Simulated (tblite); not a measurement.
**Si4H8O3: geometry relaxation (part 1 of 2)**

The run: geometry relaxation of Si4H8O3, SMILES [SiH3][SiH]1O[SiH2]O[SiH2]O1. Method and program: GFN2-xTB geometry optimisation, gas phase (tblite 0.8.0).

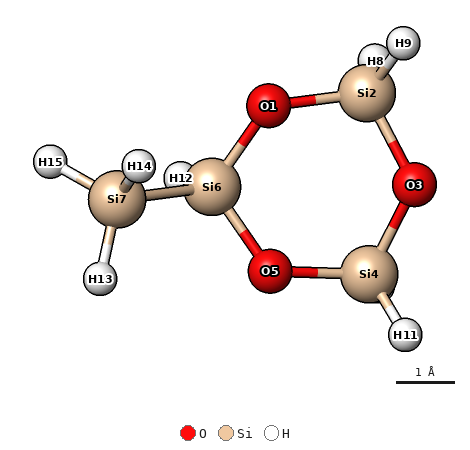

**Figure 1.** The starting structure (ball-and-stick view, seen at a tilt; atoms are numbered from 1 in the order of the input). Bond lengths as drawn: H–Si 1.40 to 1.44 Å, O–Si 1.76 to 1.80 Å and Si–Si 2.22 Å.

**Input**
```
{"job": {"kind": "relax", "xc": "GFN2-xTB", "basis": "xTB"}, "charge": 0, "multiplicity": 1}
O      1.437992    -1.232121    -1.906737
Si     3.047103    -1.636007    -1.318569
O      2.908635    -2.582243     0.191983
Si     1.566204    -3.726885     0.546202
O      0.074034    -3.131479    -0.204217
Si     0.002918    -2.250601    -1.744501
Si    -1.805393    -0.963740    -1.753135
H      3.744931    -2.401629    -2.270158
H      3.792099    -0.434821    -1.044810
H      1.899339    -4.996457     0.057624
H      1.379640    -3.781721     1.948433
H     -0.074026    -3.177255    -2.804883
H     -2.798810    -1.533215    -0.914039
H     -1.486655     0.351386    -1.280880
H     -2.319046    -0.859421    -3.061483
```

The first line tells a small driver script what to run in tblite; the rest is the geometry in Å.

Command:
```bash
OMP_NUM_THREADS=1 python <driver script> task.json out
```

**Log**
```
step      E/eV     max force
  0    -638.29269    4.091
  1    -639.16835    2.513
  2    -639.78090    1.260
  3    -639.88210    0.952
  4    -640.03428    0.494
  5    -640.05721    0.464
  6    -640.17511    0.531
  7    -640.22334    0.572
  8    -640.25883    0.294
  9    -640.27016    0.249
 10    -640.27558    0.197
 11    -640.27994    0.143
 12    -640.28288    0.145
 13    -640.28572    0.163
 14    -640.28964    0.203
 15    -640.29401    0.175
 16    -640.29717    0.122
 17    -640.29889    0.108
 18    -640.30048    0.108
 19    -640.30327    0.164
 20    -640.30816    0.243
 21    -640.31507    0.252
 22    -640.32207    0.253
 23    -640.32835    0.192
 24    -640.33316    0.222
 25    -640.33767    0.273
 26    -640.34378    0.221
 27    -640.34913    0.130
 28    -640.35177    0.110
 29    -640.35319    0.118
 30    -640.35506    0.137
 31    -640.35741    0.134
 32    -640.36008    0.119
 33    -640.36215    0.132
 34    -640.36345    0.062
 35    -640.36423    0.080
 36    -640.36504    0.074
 37    -640.36621    0.085
 38    -640.36740    0.082
 39    -640.36813    0.048
 40    -640.36843    0.035
 41    -640.36859    0.031
 42    -640.36878    0.037
 43    -640.36913    0.051
 44    -640.36969    0.067
 45    -640.37039    0.064
 46    -640.37098    0.060
 47    -640.37134    0.050
 48    -640.37163    0.043
 49    -640.37201    0.055
 50    -640.37252    0.059
 51    -640.37301    0.044
 52    -640.37331    0.040
 53    -640.37349    0.043
 54    -640.37371    0.040
 55    -640.37406    0.049
 56    -640.37458    0.055
 57    -640.37510    0.049
 58    -640.37543    0.045
 59    -640.37560    0.034
 60    -640.37574    0.029
 61    -640.37594    0.040
 62    -640.37631    0.054
 63    -640.37687    0.058
 64    -640.37749    0.055
 65    -640.37794    0.039
 66    -640.37822    0.041
 67    -640.37844    0.043
 68    -640.37866    0.034
 69    -640.37885    0.033
 70    -640.37896    0.020
 71    -640.37903    0.017
 72    -640.37907    0.015
 73    -640.37911    0.014
 74    -640.37914    0.010
 75    -640.37916    0.011
 76    -640.37917    0.009
 77    -640.37919    0.010
 78    -640.37920    0.010
 79    -640.37921    0.008
```

**Trajectory as extended XYZ (Å, eV, eV/Å), 28 frames, from step=0 to step=79**
```
15
Properties=species:S:1:pos:R:3:forces:R:3 step=0 energy=-638.29269
O     1.4380   -1.2321   -1.9067    0.5440  -2.3560   1.1960
Si    3.0471   -1.6360   -1.3186   -2.8710  -0.4520   2.1260
O     2.9086   -2.5822    0.1920   -2.2040  -0.3510  -2.0440
Si    1.5662   -3.7269    0.5462   -0.2860   3.6710  -1.7840
O     0.0740   -3.1315   -0.2042    2.5880   0.2700  -1.1880
Si    0.0029   -2.2506   -1.7445    2.6040   0.4290   2.6650
Si   -1.8054   -0.9637   -1.7531    0.4700   0.4180   0.7740
H     3.7449   -2.4016   -2.2702    0.3160  -0.8520  -0.7990
H     3.7921   -0.4348   -1.0448   -0.2320   0.3080   0.3140
H     1.8993   -4.9965    0.0576    0.3180  -1.0710  -0.7960
H     1.3796   -3.7817    1.9484   -0.1930   0.3900   0.7650
H    -0.0740   -3.1773   -2.8049    0.4530  -0.9970  -0.7620
H    -2.7988   -1.5332   -0.9140   -0.8610  -0.2810   0.5260
H    -1.4867    0.3514   -1.2809   -0.0950   0.7500   0.1870
H    -2.3190   -0.8594   -3.0615   -0.5510   0.1240  -1.1800
15
Properties=species:S:1:pos:R:3:forces:R:3 step=3 energy=-639.88210
O     1.4655   -1.3492   -1.8407    0.1320  -0.3670   0.2280
Si    2.9589   -1.6662   -1.2512    0.6910  -0.0990  -0.4710
O     2.7915   -2.5937    0.0913   -0.3470   0.0420  -0.2070
Si    1.5680   -3.6144    0.4839    0.2360  -0.8600   0.3330
O     0.2055   -3.1119   -0.2630    0.4200   0.0650  -0.1710
Si    0.0986   -2.2462   -1.6573   -0.4010  -0.1660  -0.5350
Si   -1.7804   -0.9569   -1.7266    0.1460  -0.0560   0.0850
H     3.7342   -2.4246   -2.2792   -0.4740   0.0390   0.3770
H     3.7583   -0.4378   -1.0253   -0.7110  -0.3340   0.2950
H     1.9044   -5.0018    0.0287   -0.0890   0.6640  -0.1230
H     1.3729   -3.7486    1.9504   -0.0070   0.5960  -0.5980
H    -0.0402   -3.2044   -2.8100    0.5180   0.1150   0.5020
H    -2.8372   -1.5419   -0.8930   -0.0560   0.1220  -0.0450
H    -1.4949    0.3971   -1.2698   -0.2000   0.2680   0.0360
H    -2.3362   -0.8556   -3.0976    0.1430  -0.0310   0.2930
15
Properties=species:S:1:pos:R:3:forces:R:3 step=6 energy=-640.17511
O     1.4781   -1.4091   -1.8334   -0.0420   0.2150  -0.2810
Si    2.9671   -1.7129   -1.2696    0.2950   0.3850  -0.1380
O     2.7670   -2.6009    0.0672    0.4040  -0.0780   0.2480
Si    1.5888   -3.6410    0.4596   -0.0020  -0.2250   0.4800
O     0.2637   -3.1221   -0.2990   -0.4980  -0.0480  -0.1010
Si    0.0957   -2.2602   -1.6789   -0.2270   0.1550   0.0920
Si   -1.7687   -0.9339   -1.6913    0.4350  -0.1830   0.2130
H     3.6920   -2.4752   -2.2740   -0.0180  -0.1440  -0.0270
H     3.6393   -0.4481   -0.9445   -0.3730  -0.2590   0.1170
H     1.9142   -4.9676   -0.0330    0.0820  -0.0760  -0.1350
H     1.3601   -3.6202    1.9080    0.0230   0.2680  -0.3250
H     0.0700   -3.2316   -2.7615    0.1880  -0.2690  -0.1650
H    -2.8480   -1.5126   -0.9011   -0.1460   0.0190   0.1430
H    -1.5432    0.4404   -1.2653   -0.0890   0.2200   0.0870
H    -2.3071   -0.8613   -3.0424   -0.0330   0.0210  -0.2080
15
Properties=species:S:1:pos:R:3:forces:R:3 step=9 energy=-640.27016
O     1.4813   -1.4206   -1.8651    0.0340   0.0890  -0.0420
Si    2.9663   -1.7333   -1.2814   -0.0180   0.0070   0.0140
O     2.8000   -2.6165    0.0776    0.0140  -0.0880  -0.1320
Si    1.5970   -3.6501    0.4478   -0.0240   0.0410  -0.0490
O     0.2551   -3.1458   -0.3190   -0.0910  -0.0480   0.1180
Si    0.0934   -2.2660   -1.6860    0.1860  -0.1570  -0.0510
Si   -1.7407   -0.9193   -1.6497    0.0130  -0.0300  -0.0290
H     3.6700   -2.5342   -2.2840   -0.0320   0.0850   0.1180
H     3.5288   -0.4592   -0.8689   -0.0720  -0.0580   0.0070
H     1.9331   -4.9655   -0.0938   -0.0010   0.0790   0.0930
H     1.3493   -3.5010    1.8707    0.0020   0.0420  -0.0790
H     0.1672   -3.2781   -2.7448   -0.0430  -0.0450  -0.0990
H    -2.8611   -1.4847   -0.8973   -0.0150   0.0150   0.1660
H    -1.5889    0.4828   -1.2558    0.0140   0.0460   0.0980
H    -2.2818   -0.8648   -3.0095    0.0310   0.0230  -0.1340
15
Properties=species:S:1:pos:R:3:forces:R:3 step=12 energy=-640.28288
O     1.4836   -1.4126   -1.8732   -0.0540  -0.0480   0.0180
Si    2.9635   -1.7327   -1.2816   -0.0530   0.0030  -0.0070
O     2.8059   -2.6288    0.0657   -0.0300  -0.0680  -0.0690
Si    1.5946   -3.6466    0.4433   -0.0390   0.0130  -0.0310
O     0.2425   -3.1516   -0.3113    0.0160   0.0480  -0.0560
Si    0.1078   -2.2798   -1.6907   -0.0810   0.0000  -0.0450
Si   -1.7349   -0.9225   -1.6486   -0.0310  -0.0050  -0.0400
H     3.6666   -2.5317   -2.2742    0.0510   0.0180  -0.0060
H     3.5112   -0.4641   -0.8599    0.0050   0.0840   0.0470
H     1.9355   -4.9591   -0.0894    0.0040  -0.0120   0.0580
H     1.3484   -3.4845    1.8597   -0.0090   0.0460   0.0340
H     0.1722   -3.2893   -2.7558    0.0000  -0.0220  -0.0310
H    -2.8615   -1.4792   -0.8790    0.1240   0.0660   0.0370
H    -1.5915    0.4889   -1.2442    0.0160  -0.1330   0.0310
H    -2.2750   -0.8626   -3.0200    0.0830   0.0090   0.0600
15
Properties=species:S:1:pos:R:3:forces:R:3 step=15 energy=-640.29401
O     1.4747   -1.4135   -1.8787   -0.0590  -0.0680  -0.0070
Si    2.9529   -1.7284   -1.2837    0.0750   0.1420  -0.0280
O     2.8068   -2.6542    0.0393    0.0140   0.0260   0.0250
Si    1.5834   -3.6418    0.4356   -0.0480  -0.0460   0.1490
O     0.2315   -3.1482   -0.3144   -0.0040   0.0290  -0.1220
Si    0.1067   -2.2949   -1.7062   -0.1430   0.0710  -0.0410
Si   -1.7318   -0.9285   -1.6538    0.1430  -0.0580   0.0810
H     3.6733   -2.5235   -2.2646    0.0620   0.0350  -0.0690
H     3.4926   -0.4551   -0.8423   -0.0580  -0.0370   0.0010
H     1.9379   -4.9556   -0.0722   -0.0260  -0.1070   0.0180
H     1.3457   -3.4583    1.8536   -0.0160   0.0400  -0.0110
H     0.1764   -3.3047   -2.7732    0.0150  -0.0040   0.0190
H    -2.8388   -1.4614   -0.8510    0.0120  -0.0170   0.0180
H    -1.5898    0.4702   -1.2249    0.0580  -0.0180   0.0160
H    -2.2526   -0.8582   -3.0225   -0.0250   0.0110  -0.0480
15
Properties=species:S:1:pos:R:3:forces:R:3 step=18 energy=-640.30048
O     1.4664   -1.4221   -1.8825    0.0520   0.0100  -0.0470
Si    2.9501   -1.7199   -1.2880   -0.0190  -0.0690  -0.0070
O     2.8052   -2.6665    0.0240   -0.0330   0.0380   0.0160
Si    1.5741   -3.6422    0.4380    0.0260   0.0000  -0.0460
O     0.2285   -3.1460   -0.3272    0.0200  -0.0790   0.0110
Si    0.0973   -2.3006   -1.7206    0.0900  -0.0490  -0.0050
Si   -1.7211   -0.9345   -1.6504   -0.0530   0.0420  -0.0050
H     3.6827   -2.5136   -2.2657    0.0310   0.0940  -0.0440
H     3.4737   -0.4500   -0.8290   -0.0370   0.0250   0.0050
H     1.9351   -4.9628   -0.0595   -0.0710  -0.0380   0.0570
H     1.3409   -3.4350    1.8511   -0.0380   0.0360   0.0250
H     0.1822   -3.3145   -2.7806   -0.0130  -0.0120  -0.0120
H    -2.8235   -1.4525   -0.8329   -0.0150  -0.0520   0.0000
H    -1.5821    0.4585   -1.2115    0.0890   0.0450   0.0150
H    -2.2405   -0.8545   -3.0242   -0.0270   0.0080   0.0380
15
Properties=species:S:1:pos:R:3:forces:R:3 step=21 energy=-640.31507
O     1.4637   -1.4405   -1.9096    0.0940   0.0320  -0.0920
Si    2.9464   -1.7109   -1.3002   -0.0890  -0.1570   0.0710
O     2.7918   -2.6752    0.0017   -0.0500  -0.0780  -0.0270
Si    1.5603   -3.6469    0.4434    0.0520   0.0470  -0.1300
O     0.2275   -3.1685   -0.3595    0.0560  -0.1280   0.0920
Si    0.0976   -2.3214   -1.7521    0.1050  -0.0420   0.1140
Si   -1.7033   -0.9389   -1.6375   -0.1920   0.1030  -0.0890
H     3.7191   -2.4538   -2.2901   -0.0100   0.0840   0.0300
H     3.4182   -0.4367   -0.8036    0.0020   0.0680   0.0050
H     1.9002   -5.0001   -0.0091   -0.0670   0.1750   0.1210
H     1.3163   -3.3752    1.8512   -0.0140  -0.0160  -0.1080
H     0.1876   -3.3392   -2.8004   -0.0190  -0.0550  -0.0930
H    -2.7983   -1.4569   -0.7952    0.0760   0.0140  -0.1080
H    -1.5270    0.4505   -1.1776    0.0490  -0.0640  -0.0380
H    -2.2310   -0.8425   -3.0208    0.0070   0.0170   0.2520
15
Properties=species:S:1:pos:R:3:forces:R:3 step=24 energy=-640.33316
O     1.4663   -1.4595   -1.9527   -0.0350  -0.0950  -0.0410
Si    2.9359   -1.7064   -1.3069    0.0050   0.0950   0.0240
O     2.7757   -2.6995   -0.0324    0.1250  -0.0720  -0.0140
Si    1.5452   -3.6472    0.4429   -0.0270   0.0430   0.0440
O     0.2252   -3.2062   -0.3898   -0.0560  -0.0090  -0.0720
Si    0.1050   -2.3511   -1.7802   -0.0760   0.0300   0.0030
Si   -1.6914   -0.9403   -1.6293    0.1880  -0.0720   0.0920
H     3.7614   -2.3698   -2.3097   -0.0240   0.0150   0.0760
H     3.3522   -0.4182   -0.7755   -0.0220  -0.0520  -0.0180
H     1.8530   -5.0230    0.0700    0.0310   0.0610   0.0530
H     1.2869   -3.3087    1.8346   -0.0010  -0.0230  -0.0890
H     0.1876   -3.3733   -2.8371   -0.0080   0.0580   0.0350
H    -2.7583   -1.4587   -0.7576    0.0000   0.0160  -0.1090
H    -1.4552    0.4298   -1.1394    0.0030  -0.0450  -0.0630
H    -2.2204   -0.8240   -2.9961   -0.1030   0.0510   0.0800
15
Properties=species:S:1:pos:R:3:forces:R:3 step=27 energy=-640.34913
O     1.4656   -1.5032   -2.0118    0.0190  -0.0680   0.0600
Si    2.9182   -1.6929   -1.3117    0.0190   0.0300  -0.0290
O     2.7786   -2.7498   -0.0853    0.0720   0.0070  -0.0420
Si    1.5232   -3.6372    0.4382    0.0040   0.0270  -0.0340
O     0.2151   -3.2551   -0.4379   -0.0130   0.0250  -0.0090
Si    0.1052   -2.3894   -1.8185    0.0130  -0.0610  -0.1140
Si   -1.6465   -0.9518   -1.6043    0.0590  -0.0290  -0.0050
H     3.8033   -2.2723   -2.3136   -0.0070  -0.0160   0.0830
H     3.2549   -0.4026   -0.7324   -0.0230  -0.0320   0.0040
H     1.8066   -5.0339    0.1708    0.0930  -0.0730  -0.0010
H     1.2494   -3.2144    1.7955   -0.0320   0.0410   0.0800
H     0.1969   -3.4099   -2.8753   -0.0540   0.0640   0.0240
H    -2.7081   -1.4512   -0.7278   -0.0910  -0.0470   0.0010
H    -1.3745    0.3990   -1.1009    0.0470   0.0810  -0.0060
H    -2.2190   -0.7915   -2.9443   -0.1070   0.0520  -0.0120
15
Properties=species:S:1:pos:R:3:forces:R:3 step=30 energy=-640.35506
O     1.4701   -1.5291   -2.0299   -0.0080   0.0100   0.0000
Si    2.9148   -1.6874   -1.3137    0.0110  -0.0440   0.0280
O     2.7861   -2.7677   -0.1067   -0.0180  -0.0340   0.0190
Si    1.5189   -3.6313    0.4344    0.0310  -0.0330   0.0230
O     0.2139   -3.2741   -0.4577    0.0400   0.0230   0.0100
Si    0.1074   -2.4074   -1.8383   -0.0360   0.0230   0.0320
Si   -1.6265   -0.9557   -1.5940   -0.1140   0.0550  -0.0220
H     3.8188   -2.2366   -2.3065    0.0740  -0.0560   0.0000
H     3.2150   -0.4008   -0.7169   -0.0050   0.0540   0.0390
H     1.7985   -5.0409    0.2101    0.0820   0.0250   0.0040
H     1.2313   -3.1764    1.7840   -0.0040   0.0240  -0.0160
H     0.1937   -3.4181   -2.8893   -0.0490  -0.0640  -0.1110
H    -2.7008   -1.4560   -0.7245    0.0090  -0.0030  -0.0110
H    -1.3366    0.3975   -1.0914    0.0290  -0.0190  -0.0100
H    -2.2358   -0.7722   -2.9188   -0.0410   0.0370   0.0160
15
Properties=species:S:1:pos:R:3:forces:R:3 step=33 energy=-640.36215
O     1.4720   -1.5470   -2.0304    0.0030   0.0250  -0.0450
Si    2.9170   -1.6876   -1.3092    0.0110  -0.0110   0.0170
O     2.7986   -2.7848   -0.1167   -0.0490  -0.0020   0.0620
Si    1.5231   -3.6297    0.4343   -0.0120  -0.0480   0.0800
O     0.2187   -3.2737   -0.4637    0.0680  -0.0300  -0.0090
Si    0.1001   -2.4160   -1.8516   -0.0550   0.0400   0.0400
Si   -1.6336   -0.9510   -1.5968    0.0120  -0.0110   0.0210
H     3.8399   -2.2345   -2.2876    0.0480  -0.0190  -0.0060
H     3.2015   -0.3943   -0.7072   -0.0310  -0.0350   0.0010
H     1.8267   -5.0415    0.2319    0.0190   0.0940   0.0050
H     1.2206   -3.1596    1.7824    0.0290  -0.0120  -0.1280
H     0.1684   -3.4221   -2.9165   -0.0260   0.0050  -0.0010
H    -2.7058   -1.4641   -0.7315    0.0270   0.0330   0.0190
H    -1.3082    0.3969   -1.0946   -0.0180  -0.0640  -0.0010
H    -2.2699   -0.7473   -2.9021   -0.0270   0.0350  -0.0550
15
Properties=species:S:1:pos:R:3:forces:R:3 step=36 energy=-640.36504
O     1.4729   -1.5555   -2.0413    0.0200  -0.0140  -0.0040
Si    2.9152   -1.6897   -1.3082   -0.0150  -0.0170  -0.0190
O     2.7969   -2.7948   -0.1219    0.0140   0.0590   0.0190
Si    1.5211   -3.6315    0.4371    0.0080   0.0300  -0.0480
O     0.2250   -3.2825   -0.4730   -0.0110  -0.0320  -0.0320
Si    0.0968   -2.4215   -1.8578    0.0390   0.0070  -0.0150
Si   -1.6307   -0.9518   -1.5947   -0.0170  -0.0170  -0.0540
H     3.8541   -2.2255   -2.2828   -0.0070   0.0090   0.0460
H     3.1788   -0.3945   -0.6961   -0.0260  -0.0680  -0.0160
H     1.8316   -5.0366    0.2482    0.0310  -0.0400  -0.0010
H     1.2151   -3.1388    1.7676   -0.0070   0.0210   0.0310
H     0.1631   -3.4281   -2.9271   -0.0340   0.0440   0.0430
H    -2.6987   -1.4605   -0.7240    0.0040   0.0180   0.0320
H    -1.2946    0.3889   -1.0884   -0.0070  -0.0170   0.0130
H    -2.2779   -0.7339   -2.8967    0.0090   0.0160   0.0040
```

Timing: the GFN2-xTB geometry optimisation behind this (15 atoms in its input) took 2.7 s (wall time) on one thread of Intel Xeon 6975P-C. The host was shared, so the time is rough.
